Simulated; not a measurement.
# linear Mg chain under tension and compression, part 2 of 3

Aim: how do moment and conductance of the linear Mg chain follow its length?

DFT PBE, plane waves, PAW; relaxation of a chain's period (the session's first sound run).

So far. Step 2 (The relaxed wire): The cell's length comes to 3.097 Å with no moment. That is +18 % against the start, more than a small adjustment.

## 3. The chain at a fixed length, period over the relaxed period 0.88, k-mesh 1×1×30

This step: DFT PBE, plane waves, PAW; channels and complex bands of a perfect chain.

The period is set to 0.88 times the relaxed one: shorter bonds widen the bands.

The cell differs from the one that the last finished run ended in (c 3.097 → 2.725 Å).

Contents of input.yaml:

```yaml
crystal:
  lattice:
    - [7.5, 0.0, 0.0]
    - [0.0, 7.5, 0.0]
    - [0.0, 0.0, 2.725174747]
  atoms:
    - { symbol: Mg, position: [0.5, 0.5, 0.0], spin: 0.5 }
magnetization:
  spin_polarized: true
kpoints:
  mp_grid: { grid: [1, 1, 30] }
scf:
  occupations: { method: fermi_dirac, width: 0.05 }
hamiltonian:
  xc: pbe
output:
  transmission:
    e_range: [-2, 2]
    de: 0.035
    kmesh: [1, 1]
    reduced_basis: true
    leads: [[0, 0]]
  stress: true
```

Command:

```bash
dft run input.yaml --threads 4 --pin off --max-ram 8192MiB --backend cpu --events-out ev --progress --plain --runs-dir out
```

Numbers of over 12 decimals in the logs are rounded to 6 here.

The log of the run:

```text
[...]
Crystal: 1 atoms, lattice volume = 153.291 Å³
Basis set: ecut = 420 eV, 3033 PW (Γ)
Bands: 10, of which v1, the nominal top of the filled ones, is band 5 counted from 1 (4 counted from 0)
Symmetry: 16 space group operations
[...]
k-points: 16 of 30
[...]
Starting moments: Σ|m| = 0.5 μB on 1 of 1 site
[...]
SCF iter   1: F=—  HF=-1922.414970 eV  |F-HF|=—  |Δ(HF+E_count)|=         —  Δρ=1.98e-2 (↑1.98e-2 ↓1.96e-2)  dr2=3.21e-1  dr2_m=5.09e-1  M=0.038 μB ∫|m|=0.042 μB  β_m=0.30  ethr=3.10e-3  ⟨swp⟩=6.3  Hψ=2305  notcnv=0
[...]
SCF iter  16: F=-1922.454251 eV  HF=-1922.454251 eV  |F-HF|=2.02e-11  |Δ(HF+E_count)|=   3.43e-9  Δρ=1.21e-7 (↑1.21e-7 ↓9.17e-8)  dr2=1.36e-10  dr2_m=4.92e-12  M=-0.000 μB ∫|m|=0.000 μB  ethr=2.30e-12  ⟨swp⟩=3.1  Hψ=662  notcnv=0
SCF 1 converged in 16 iterations: F = -1922.454251 eV  dr2 = 1.36e-10
[...]
WARN: the starting moments were not kept: the SCF closed with an absolute magnetisation of 1.0e-4 μB, where they sum to 0.5 μB in size (1 site). That is at most 0.1 of that sum. Measured as dr2_m measures the in/out step, that magnetisation stands 4.6e-10 eV from none, at or under the dr2_threshold of 1.0e-7 eV: it is no larger than a step whose dr2_m would equal this threshold. The system may hold no moment; this SC [...]
transmission: 8 of 48 steps passed
transmission: 12 of 48 steps passed
[...]
transmission: 48 of 48 steps passed
SCF converged after 16 iterations
Magnetization: -0.0001 μB (4.9999 up, 5.0001 down)
Absolute magnetization: 0.0001 μB (∫|ρ↑−ρ↓|, with the PAW one-centre terms)
[...]
Per-site moments (μB) at R_I (Å): [(-1.560371127197769e-5, 1.124135)]
Free energy (F): -1922.454251 eV
[...]
Internal energy: -1922.440021 eV  (E = F + TS)
E sigma→0 (E₀):  -1922.447136 eV
Entropy (-TS):   -0.014230 eV (-14.230 meV/atom)
Fermi energy:    -0.968079 eV
[...]
--- Stress (GPa, compression-positive) ---
       -0.184275       0.000000       0.000000
        0.000000      -0.184275       0.000000
        0.000000       0.000000       2.901170
  P = ⅓ Tr σ = 0.8442 GPa (8.442 kbar)
--- Band table (eV; the first three rows and the last of 32) ---
[...]
--- Transmission ---
  basis      : 497 plane waves across, 4 finite elements along
  points     : 1, standing for a mesh of 1 x 1
  filling    : by the input's occupations and mesh, since the crystals that have channels conduct as metals do. If one of these is a semiconductor, that mesh has misplaced its level
  energies   : 115 from -2.000000 to 1.990000 eV about the Fermi level, 0.035000 eV apart; the leads are filled to 0.000000 eV, and channels, transmission and decay are at -0.005000 eV
  crystal 0  : Mg1, at the sites [0, 0], period 2.7252 Å: whole cells are its period
    offset         : up to 0.0000 Å between an atom of the period and one for which it stands
    filled         : 40.8 meV under the level at which it is neutral
    channels       : 1.000000e0 up, 1.000000e0 down
    conductance    : 1.4895e14 S/m² at 300 K; may be off by some 0.0 % by where its bands' edges are placed, 21.9 % from the distance to neutral
```

Run time: 19 s. Hardware: 4 threads of Arm Neoverse V1, shared host; peak memory 0.42 GiB; 66 s of CPU time.

Numbers from this step:

| Quantity | Value |
| --- | --- |
| energy at zero smearing | -1922.4471 eV |
| channels at the energy nearest the Fermi level, spin up | 1 |
| channels at the energy nearest the Fermi level, spin down | 1 |
| conductance of the lead as this run defines it | 1.081 G₀ |
| band gap | 0 eV |

Table of open channels of the lead by energy, zero at the Fermi level:

```
energy (eV)  spin up  spin down
    -2.0000        1          1
    -1.7550        1          1
    -1.5100        1          1
    -1.2650        1          1
    -0.9850        1          1
    -0.7400        1          1
    -0.4950        1          1
    -0.2500        1          1
    -0.0050        1          1
     0.2400        2          2
     0.4850        2          2
     0.7650        2          2
     1.0100        2          2
     1.2550        2          2
     1.5000        2          2
     1.7450        4          4
```

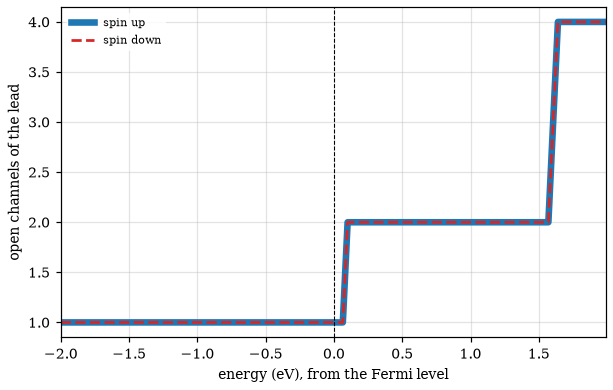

Open channels of the lead against energy.

At the computed energy nearest the Fermi level there are 1 spin-up and 1 spin-down channels, and the thermal average gives 1.08 G₀.

## 4. The chain at a fixed length, period over the relaxed period 0.92, k-mesh 1×1×29

The period is set to 0.92 times the relaxed one: shorter bonds widen the bands.

The cell differs from the one that the last finished run ended in (c 2.725 → 2.849 Å).

input.yaml: that of step 3 with these lines changed.

```diff
@@ -4,3 +4,3 @@
     - [0.0, 7.5, 0.0]
-    - [0.0, 0.0, 2.725174747]
+    - [0.0, 0.0, 2.8490463264]
   atoms:
@@ -10,3 +10,3 @@
 kpoints:
-  mp_grid: { grid: [1, 1, 30] }
+  mp_grid: { grid: [1, 1, 29] }
 scf:
```

The log of the run:

```text
[...]
Crystal: 1 atoms, lattice volume = 160.259 Å³
Basis set: ecut = 420 eV, 3145 PW (Γ)
Bands: 10, of which v1, the nominal top of the filled ones, is band 5 counted from 1 (4 counted from 0)
Symmetry: 16 space group operations
[...]
k-points: 15 of 29
[...]
Starting moments: Σ|m| = 0.5 μB on 1 of 1 site
[...]
crystal 0  : Mg1, at the sites [0, 0], period 2.8490 Å: whole cells are its period
[...]
filled         : 0.0 meV over the level at which it is neutral
    channels       : 0.000000e0 up, 0.000000e0 down
[...]
slowest decay  : 0.0299 /Å at (0.0000, 0.0000)
[key lines of the parts left out:]
SCF converged after 14 iterations
Magnetization: -0.0000 μB (5.0000 up, 5.0000 down)
Free energy (F): -1922.552145 eV
Fermi energy:    -0.967562 eV
P = ⅓ Tr σ = 0.4107 GPa (4.107 kbar)
```

Run time: 35 s. Hardware: 4 threads; peak memory 0.42 GiB; 2 min of CPU time.

At the computed energy nearest the Fermi level there are 0 spin-up and 0 spin-down channels, and the thermal average gives 0.146 G₀.

For the conductance of the lead as this run defines it, step 3 gave 1.08 G₀; this run, with period over the relaxed period 0.92 and k-mesh 1×1×29, gives 0.146 G₀ (-87 %).

## 5. At a set period, period over the relaxed period 0.96, k-mesh 1×1×27

The period is set to 0.96 times the relaxed one: shorter bonds widen the bands.

The cell differs from the one that the last finished run ended in (c 2.849 → 2.973 Å).

input.yaml: that of step 4 with these lines changed.

```diff
@@ -4,3 +4,3 @@
     - [0.0, 7.5, 0.0]
-    - [0.0, 0.0, 2.8490463264]
+    - [0.0, 0.0, 2.9729179058]
   atoms:
@@ -10,3 +10,3 @@
 kpoints:
-  mp_grid: { grid: [1, 1, 29] }
+  mp_grid: { grid: [1, 1, 27] }
 scf:
```

The log of the run:

```text
[...]
Crystal: 1 atoms, lattice volume = 167.227 Å³
Basis set: ecut = 420 eV, 3265 PW (Γ)
Bands: 10, of which v1, the nominal top of the filled ones, is band 5 counted from 1 (4 counted from 0)
Symmetry: 16 space group operations
[...]
k-points: 14 of 27
[...]
Starting moments: Σ|m| = 0.5 μB on 1 of 1 site
[...]
--- Transmission ---
  basis      : 497 plane waves across, 4 finite elements along
  points     : 1, standing for a mesh of 1 x 1
[...]
crystal 0  : Mg1, at the sites [0, 0], period 2.9729 Å: whole cells are its period
[...]
filled         : 0.1 meV under the level at which it is neutral
    channels       : 0.000000e0 up, 0.000000e0 down
[...]
slowest decay  : 0.0405 /Å at (0.0000, 0.0000)
[key lines of the parts left out:]
SCF converged after 11 iterations
Magnetization: -0.0000 μB (5.0000 up, 5.0000 down)
Free energy (F): -1922.602993 eV
Fermi energy:    -1.031968 eV
P = ⅓ Tr σ = 0.0715 GPa (0.715 kbar)
```

The job ended after 34 s (4 threads; peak memory 0.43 GiB).

At the computed energy nearest the Fermi level there are 0 spin-up and 0 spin-down channels, and the thermal average gives 0.00548 G₀.

Between step 3 and this run (period over the relaxed period 0.96 and k-mesh 1×1×27) the value for the conductance of the lead as this run defines it moves from 1.08 G₀ to 0.00548 G₀ (-99 %).

## 6. At a set period, period over the relaxed period 1, k-mesh 1×1×26

The period is set to 1.0 times the relaxed one, as the point of reference.

input.yaml: that of step 5 with these lines changed.

```diff
@@ -4,3 +4,3 @@
     - [0.0, 7.5, 0.0]
-    - [0.0, 0.0, 2.9729179058]
+    - [0.0, 0.0, 3.0967894852]
   atoms:
@@ -10,3 +10,3 @@
 kpoints:
-  mp_grid: { grid: [1, 1, 27] }
+  mp_grid: { grid: [1, 1, 26] }
 scf:
```

The log of the run:

```text
[...]
Crystal: 1 atoms, lattice volume = 174.194 Å³
Basis set: ecut = 420 eV, 3427 PW (Γ)
Bands: 10, of which v1, the nominal top of the filled ones, is band 5 counted from 1 (4 counted from 0)
Symmetry: 16 space group operations
[...]
k-points: 14 of 26
[...]
Starting moments: Σ|m| = 0.5 μB on 1 of 1 site
[...]
--- Transmission ---
  basis      : 497 plane waves across, 4 finite elements along
  points     : 1, standing for a mesh of 1 x 1
[...]
crystal 0  : Mg1, at the sites [0, 0], period 3.0968 Å: whole cells are its period
[...]
filled         : 0.0 meV under the level at which it is neutral
    channels       : 0.000000e0 up, 0.000000e0 down
[...]
slowest decay  : 0.0339 /Å at (0.0000, 0.0000)
[key lines of the parts left out:]
SCF converged after 12 iterations
Magnetization: -0.0000 μB (5.0000 up, 5.0000 down)
Free energy (F): -1922.616180 eV
Fermi energy:    -1.064709 eV
P = ⅓ Tr σ = -0.1689 GPa (-1.689 kbar)
```

It took 37 s on 4 threads; peak memory 0.47 GiB; 2.2 min of CPU time.

The open channels of the lead by energy, zero at the Fermi level:

```
energy (eV)  spin up  spin down
    -2.0000        1          1
    -1.7550        1          1
    -1.5100        1          1
    -1.2650        1          1
    -0.9850        1          1
    -0.7400        1          1
    -0.4950        1          1
    -0.2500        1          1
    -0.0050        0          0
     0.2400        0          0
     0.4850        3          3
     0.7650        3          3
     1.0100        3          3
     1.2550        3          3
     1.5000        3          3
     1.7450        4          4
```

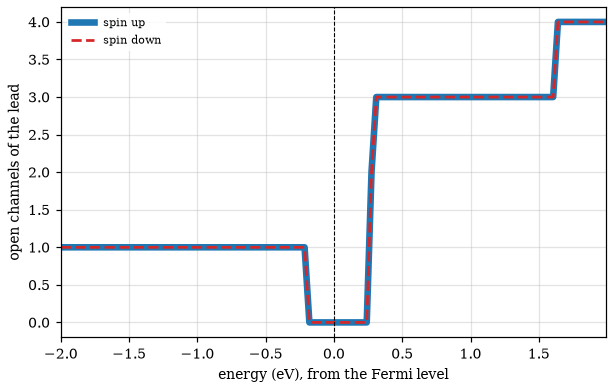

Open channels of the lead against energy.

At the computed energy nearest the Fermi level there are 0 spin-up and 0 spin-down channels, and the thermal average gives 3.8e-4 G₀.

## 7. At a set period, period over the relaxed period 1.04, k-mesh 1×1×25

The period is set to 1.04 times the relaxed one: longer bonds narrow the bands.

The cell differs from the one that the last finished run ended in (c 3.097 → 3.221 Å).

input.yaml: that of step 6 with these lines changed.

```diff
@@ -4,3 +4,3 @@
     - [0.0, 7.5, 0.0]
-    - [0.0, 0.0, 3.0967894852]
+    - [0.0, 0.0, 3.2206610646]
   atoms:
@@ -10,3 +10,3 @@
 kpoints:
-  mp_grid: { grid: [1, 1, 26] }
+  mp_grid: { grid: [1, 1, 25] }
 scf:
```

The log of the run:

```text
[...]
Crystal: 1 atoms, lattice volume = 181.162 Å³
Basis set: ecut = 420 eV, 3563 PW (Γ)
Bands: 10, of which v1, the nominal top of the filled ones, is band 5 counted from 1 (4 counted from 0)
Symmetry: 16 space group operations
[...]
k-points: 13 of 25
[...]
Starting moments: Σ|m| = 0.5 μB on 1 of 1 site
[...]
--- Transmission ---
  basis      : 497 plane waves across, 4 finite elements along
  points     : 1, standing for a mesh of 1 x 1
[...]
crystal 0  : Mg1, at the sites [0, 0], period 3.2207 Å: whole cells are its period
[...]
filled         : 0.0 meV under the level at which it is neutral
    channels       : 0.000000e0 up, 0.000000e0 down
[...]
slowest decay  : 0.0152 /Å at (0.0000, 0.0000)
[key lines of the parts left out:]
SCF converged after 12 iterations
Magnetization: -0.0000 μB (5.0000 up, 5.0000 down)
Free energy (F): -1922.609425 eV
Fermi energy:    -1.261587 eV
P = ⅓ Tr σ = -0.2764 GPa (-2.764 kbar)
```

The job ended after 39 s (4 threads; peak memory 0.52 GiB).

At the computed energy nearest the Fermi level there are 0 spin-up and 0 spin-down channels, and the thermal average gives 0.0301 G₀. The change of length costs 0.006 eV a cell and leaves no moment.

Between step 3 and this run (period over the relaxed period 1.04 and k-mesh 1×1×25) the value for the conductance of the lead as this run defines it moves from 1.08 G₀ to 0.0301 G₀ (-97 %).

## 8. The chain at a fixed length, period over the relaxed period 1.08, k-mesh 1×1×24

The period is set to 1.08 times the relaxed one: longer bonds narrow the bands.

The cell differs from the one that the last finished run ended in (c 3.221 → 3.345 Å).

input.yaml: that of step 7 with these lines changed.

```diff
@@ -4,3 +4,3 @@
     - [0.0, 7.5, 0.0]
-    - [0.0, 0.0, 3.2206610646]
+    - [0.0, 0.0, 3.344532644]
   atoms:
@@ -10,3 +10,3 @@
 kpoints:
-  mp_grid: { grid: [1, 1, 25] }
+  mp_grid: { grid: [1, 1, 24] }
 scf:
```

The log of the run:

```text
[...]
Crystal: 1 atoms, lattice volume = 188.130 Å³
Basis set: ecut = 420 eV, 3691 PW (Γ)
Bands: 10, of which v1, the nominal top of the filled ones, is band 5 counted from 1 (4 counted from 0)
Symmetry: 16 space group operations
[...]
k-points: 13 of 24
[...]
Starting moments: Σ|m| = 0.5 μB on 1 of 1 site
[...]
--- Transmission ---
  basis      : 497 plane waves across, 5 finite elements along
  points     : 1, standing for a mesh of 1 x 1
[...]
crystal 0  : Mg1, at the sites [0, 0], period 3.3445 Å: whole cells are its period
[...]
filled         : 0.3 meV over the level at which it is neutral
    channels       : 0.000000e0 up, 0.000000e0 down
[...]
slowest decay  : 0.0039 /Å at (0.0000, 0.0000)
[key lines of the parts left out:]
SCF converged after 14 iterations
Magnetization: 0.0000 μB (5.0000 up, 5.0000 down)
Free energy (F): -1922.587036 eV
Fermi energy:    -1.492924 eV
P = ⅓ Tr σ = -0.2888 GPa (-2.888 kbar)
```

Elapsed: 49 s, on 4 threads; peak memory 0.6 GiB.

At the computed energy nearest the Fermi level there are 0 spin-up and 0 spin-down channels, and the thermal average gives 0.514 G₀. The change of length costs 0.031 eV a cell and leaves no moment.

Between step 3 and this run (period over the relaxed period 1.08 and k-mesh 1×1×24) the value for the conductance of the lead as this run defines it moves from 1.08 G₀ to 0.514 G₀ (-52 %).

## 9. At a set period, period over the relaxed period 1.13, k-mesh 1×1×23

The period is set to 1.13 times the relaxed one: longer bonds narrow the bands.

The cell differs from the one that the last finished run ended in (c 3.345 → 3.499 Å).

input.yaml: that of step 8 with these lines changed.

```diff
@@ -4,3 +4,3 @@
     - [0.0, 7.5, 0.0]
-    - [0.0, 0.0, 3.344532644]
+    - [0.0, 0.0, 3.4993721182]
   atoms:
@@ -10,3 +10,3 @@
 kpoints:
-  mp_grid: { grid: [1, 1, 24] }
+  mp_grid: { grid: [1, 1, 23] }
 scf:
```

The log of the run:

```text
[...]
Crystal: 1 atoms, lattice volume = 196.840 Å³
Basis set: ecut = 420 eV, 3843 PW (Γ)
Bands: 10, of which v1, the nominal top of the filled ones, is band 5 counted from 1 (4 counted from 0)
Symmetry: 16 space group operations
[...]
k-points: 12 of 23
[...]
Starting moments: Σ|m| = 0.5 μB on 1 of 1 site
[...]
--- Transmission ---
  basis      : 497 plane waves across, 5 finite elements along
  points     : 1, standing for a mesh of 1 x 1
[...]
crystal 0  : Mg1, at the sites [0, 0], period 3.4994 Å: whole cells are its period
[...]
filled         : 0.1 meV over the level at which it is neutral
    channels       : 0.000000e0 up, 0.000000e0 down
[...]
slowest decay  : 0.0277 /Å at (0.0000, 0.0000)
[key lines of the parts left out:]
SCF converged after 12 iterations
Magnetization: -0.0000 μB (5.0000 up, 5.0000 down)
Free energy (F): -1922.570071 eV
Fermi energy:    -1.717909 eV
P = ⅓ Tr σ = -0.2976 GPa (-2.976 kbar)
```

Run time: 47 s. Hardware: 4 threads; peak memory 0.48 GiB.

At the computed energy nearest the Fermi level there are 0 spin-up and 0 spin-down channels, and the thermal average gives 0.00170 G₀. The change of length costs 0.046 eV a cell and leaves no moment.

Between step 3 and this run (period over the relaxed period 1.13 and k-mesh 1×1×23) the value for the conductance of the lead as this run defines it moves from 1.08 G₀ to 0.00170 G₀ (-100 %).

## 10. The chain at a fixed length, period over the relaxed period 1.2, k-mesh 1×1×22

The period is set to 1.2 times the relaxed one: longer bonds narrow the bands.

The cell differs from the one that the last finished run ended in (c 3.499 → 3.716 Å).

input.yaml: that of step 9 with these lines changed.

```diff
@@ -4,3 +4,3 @@
     - [0.0, 7.5, 0.0]
-    - [0.0, 0.0, 3.4993721182]
+    - [0.0, 0.0, 3.7161473822]
   atoms:
@@ -10,3 +10,3 @@
 kpoints:
-  mp_grid: { grid: [1, 1, 23] }
+  mp_grid: { grid: [1, 1, 22] }
 scf:
```

The log of the run:

```text
[...]
Crystal: 1 atoms, lattice volume = 209.033 Å³
Basis set: ecut = 420 eV, 4093 PW (Γ)
Bands: 10, of which v1, the nominal top of the filled ones, is band 5 counted from 1 (4 counted from 0)
Symmetry: 16 space group operations
[...]
k-points: 12 of 22
[...]
Starting moments: Σ|m| = 0.5 μB on 1 of 1 site
[...]
--- Transmission ---
  basis      : 497 plane waves across, 5 finite elements along
  points     : 1, standing for a mesh of 1 x 1
[...]
crystal 0  : Mg1, at the sites [0, 0], period 3.7161 Å: whole cells are its period
[...]
filled         : 0.0 meV over the level at which it is neutral
    channels       : 0.000000e0 up, 0.000000e0 down
[...]
slowest decay  : 0.0604 /Å at (0.0000, 0.0000)
[key lines of the parts left out:]
SCF converged after 12 iterations
Magnetization: -0.0000 μB (5.0000 up, 5.0000 down)
Free energy (F): -1922.539904 eV
Fermi energy:    -1.967359 eV
P = ⅓ Tr σ = -0.2881 GPa (-2.881 kbar)
```

The job ended after 41 s (4 threads; peak memory 0.45 GiB; 2.2 min of CPU time).

At the computed energy nearest the Fermi level there are 0 spin-up and 0 spin-down channels, and the thermal average gives 9.1e-7 G₀. The change of length costs 0.076 eV a cell and leaves no moment.

Between step 3 and this run (period over the relaxed period 1.2 and k-mesh 1×1×22) the value for the conductance of the lead as this run defines it moves from 1.08 G₀ to 9.1e-7 G₀ (-100 %).

(Part 2 of 3 ends here.)

[Logs are printed without paths, hosts, clocks, repeated set-up lines and the standing remarks that a program may print on its own settings, such as how far it seeks lower states.]

[Hosts, paths, dates, database ids (printed as entryN), source tags and the programs' standing remarks are cut or masked in the printed files.]
